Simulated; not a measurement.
Db: atomic calculation

- system: the neutral dubnium atom in the configuration [Rn] 5f14 6d3 7s1.5 7p0.5 (6d3/2: 3, 7p1/2: 0.5).
- method: Dirac Kohn-Sham, PBE, spin-unpolarised, spherical densities, point nucleus (the in-house radial solver)

### The program's output
```
1s1/2   1   2.0000       -5946.57162958
2s1/2   1   2.0000       -1171.59856133
2p1/2   1   2.0000       -1133.06764849
2p3/2   1   4.0000        -854.01060520
3s1/2   1   2.0000        -307.67970945
3p1/2   1   2.0000        -290.44121737
3p3/2   1   4.0000        -223.94129539
3d3/2   1   4.0000        -198.67623118
3d5/2   1   6.0000        -186.48330861
4s1/2   1   2.0000         -84.33810633
4p1/2   1   2.0000         -76.33720886
4p3/2   1   4.0000         -57.89305076
4d3/2   1   4.0000         -45.85471310
4d5/2   1   6.0000         -42.69908440
4f5/2   1   6.0000         -26.84544526
4f7/2   1   8.0000         -25.94434256
5s1/2   1   2.0000         -20.19929441
5p1/2   1   2.0000         -16.82017711
5p3/2   1   4.0000         -11.83666159
5d3/2   1   4.0000          -7.03941013
5d5/2   1   6.0000          -6.31618543
5f5/2   1   6.0000          -0.90460794
5f7/2   1   8.0000          -0.78241242
6s1/2   1   2.0000          -3.06722460
6p1/2   1   2.0000          -2.00432673
6p3/2   1   4.0000          -1.17293631
6d3/2   1   3.0000          -0.13501239
6d5/2   1   0.0000          -0.09471907
7s1/2   1   1.5000          -0.24023004
7p1/2   1   0.5000          -0.08414603
7p3/2   1   0.0000          -0.04129872
Etot -39792.9880881647
Ekin 53907.19642156505
Encl -107565.54325945105
Eh 14483.880535110797
Exc -618.5217853894939
err 7.488558674197831e-09
it 15
```

### Orbitals

```
orbital  occupation  energy (eV)  ⟨r⟩ (bohr)  outer maximum (bohr)
     1s           2    −161814.5     0.01100               0.00617
     2s           2     −31880.8     0.04529                0.0389
  2p1/2           2     −30832.3     0.03589                0.0265
  2p3/2           4     −23238.8     0.04810                0.0373
     3s           2      −8372.4      0.1191                 0.111
  3p1/2           2      −7903.3      0.1111                 0.102
  3p3/2           4      −6093.8      0.1328                 0.123
  3d3/2           4      −5406.3      0.1136                0.0937
  3d5/2           6      −5074.5      0.1197                0.0990
     4s           2      −2295.0      0.2564                 0.246
  4p1/2           2      −2077.2      0.2530                 0.242
  4p3/2           4      −1575.4      0.2937                 0.281
  4d3/2           4      −1247.8      0.2862                 0.267
  4d5/2           6      −1161.9      0.2974                 0.278
  4f5/2           6     −730.502      0.2782                 0.230
  4f7/2           8     −705.982      0.2835                 0.234
     5s           2     −549.651      0.5151                 0.497
  5p1/2           2     −457.700      0.5283                 0.505
  5p3/2           4     −322.092      0.6120                 0.582
  5d3/2           4     −191.552      0.6599                 0.609
  5d5/2           6     −171.872      0.6873                 0.632
     6s           2      −83.463       1.111                  1.02
  6p1/2           2      −54.541       1.222                  1.10
  6p3/2           4      −31.917       1.495                  1.31
  5f5/2           6      −24.616      0.8897                 0.716
  5f7/2           8      −21.291      0.9168                 0.731
     7s         1.5       −6.537       3.130                  2.64
  6d3/2           3       −3.674       2.433                  1.77
  6d5/2           0       −2.577       2.714                  1.91
  7p1/2         0.5       −2.290       4.255                  3.37
  7p3/2           0       −1.124       5.657                  4.40
```

### Slater integrals of the outer shells (hartree)

| integral | value |
| --- | --- |
| F0(7p1/2,7p1/2) | 0.2133 |
| F2(7p1/2,7p1/2) | 0.1121 |
| F0(7p1/2,6d3/2) | 0.2563 |
| F2(7p1/2,6d3/2) | 0.1018 |
| G1(7p1/2,6d3/2) | 0.0896 |
| G3(7p1/2,6d3/2) | 0.0585 |
| F0(7p1/2,7s1/2) | 0.2419 |
| G1(7p1/2,7s1/2) | 0.1486 |

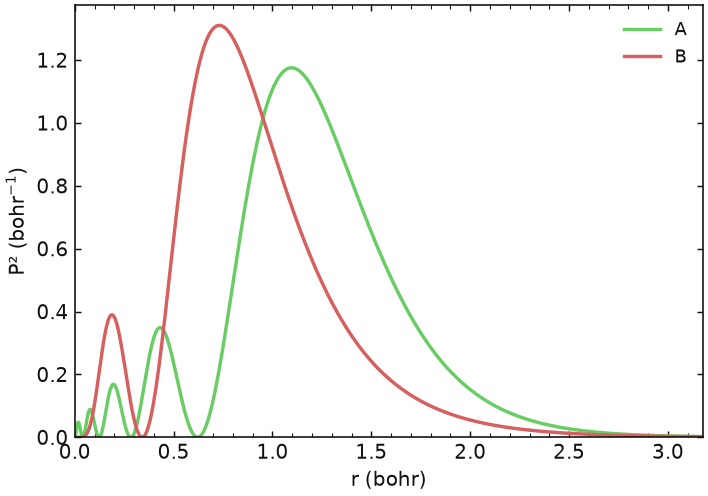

Fig. 1: The radial probability densities P² (large components) of 6p1/2 and 5f7/2. A is 6p1/2; B is 5f7/2. 5f7/2: outer maximum at 0.731 bohr, ⟨r⟩ = 0.917 bohr, 1 node, eigenvalue −21.3 eV; 6p1/2: outer maximum at 1.10 bohr, ⟨r⟩ = 1.22 bohr, 4 nodes, eigenvalue −54.5 eV. The innermost lobes are too small to be seen at this scale.

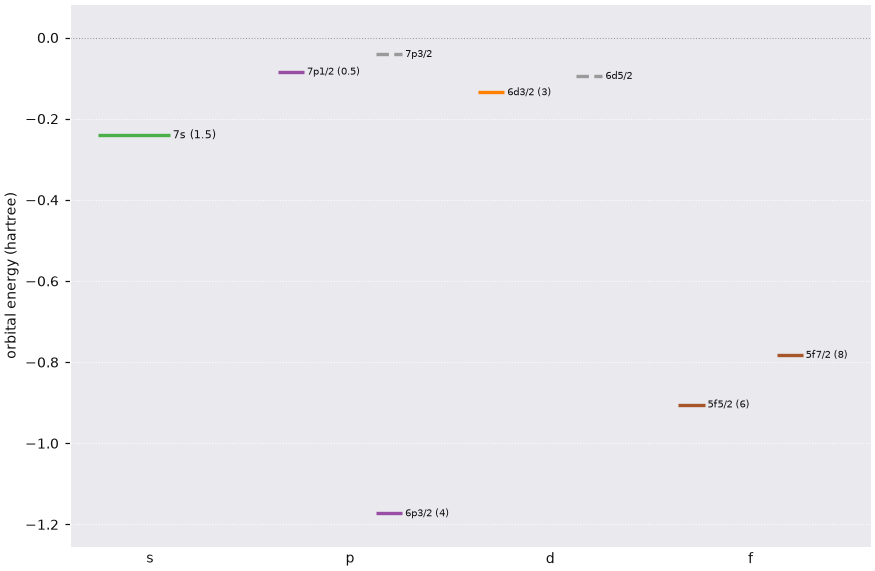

Fig. 2: The outer levels are drawn by angular momentum (occupations in brackets, the lower j at the left of each column, empty levels dashed). The highest occupied level is 7p1/2 at −0.0841 hartree. The highest 5 occupied levels, from the top down, are 7p1/2 (−0.0841 hartree), 6d3/2 (−0.135 hartree), 7s (−0.240 hartree), 5f7/2 (−0.782 hartree), 5f5/2 (−0.905 hartree). The lowest empty level drawn is 6d5/2 at −0.0947 hartree, below the highest occupied one, so this filling isn't the aufbau one. Spin-orbit splittings: 7p 0.0428 hartree, 6d 0.0403 hartree, 5f 0.122 hartree. The order isn't aufbau: the empty 6d5/2 level lies under the highest occupied one.

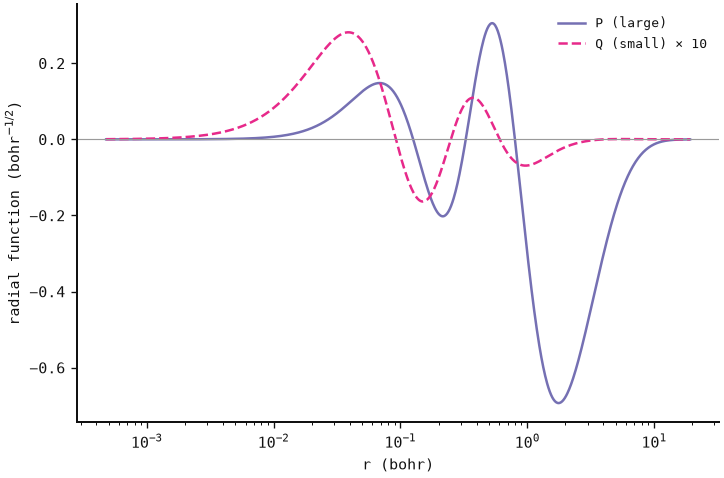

Fig. 3: The large and small radial components of one occupied spinor. It is 6d3/2. The spinor has κ = 2: the large component has l = 2 and 3 radial nodes (r = 0.126, 0.328 and 0.801 bohr), the small one has l = 1. The small component carries 0.011 % of the norm; ⟨r⟩ = 2.43 bohr and the eigenvalue is −3.67 eV. The nodes of P give n − l − 1 and its extent picks the shell; Q has as many nodes as P for κ < 0 and one more for κ > 0.

### Input file
```
Z 105
configuration [Rn] 5f14 6d3 7s1.5 7p0.5
relativity Dirac
functional pbe,pbe
spin unpolarised
j_filling energy
nucleus point
c 137.035999084
```

Energies in input and log are in hartree, lengths in bohr.

Launched within a batch (the task file carries these settings):
```bash
python <driver script> task.json out
```

### Summary

```
                       quantity                      value
                        outcome                  converged
                   total energy        −39792.9881 hartree
                 kinetic energy         53907.1964 hartree
        electron–nucleus energy       −107565.5433 hartree
                 Hartree energy         14483.8805 hartree
    exchange–correlation energy        −618.521785 hartree
radius at density 0.001 e/bohr³                  4.96 bohr
                 SCF iterations                         15
                       hardware  1 CPU thread, shared host
```

Timing: the run behind this took 0.34 s of wall time on one thread (processor not recorded).
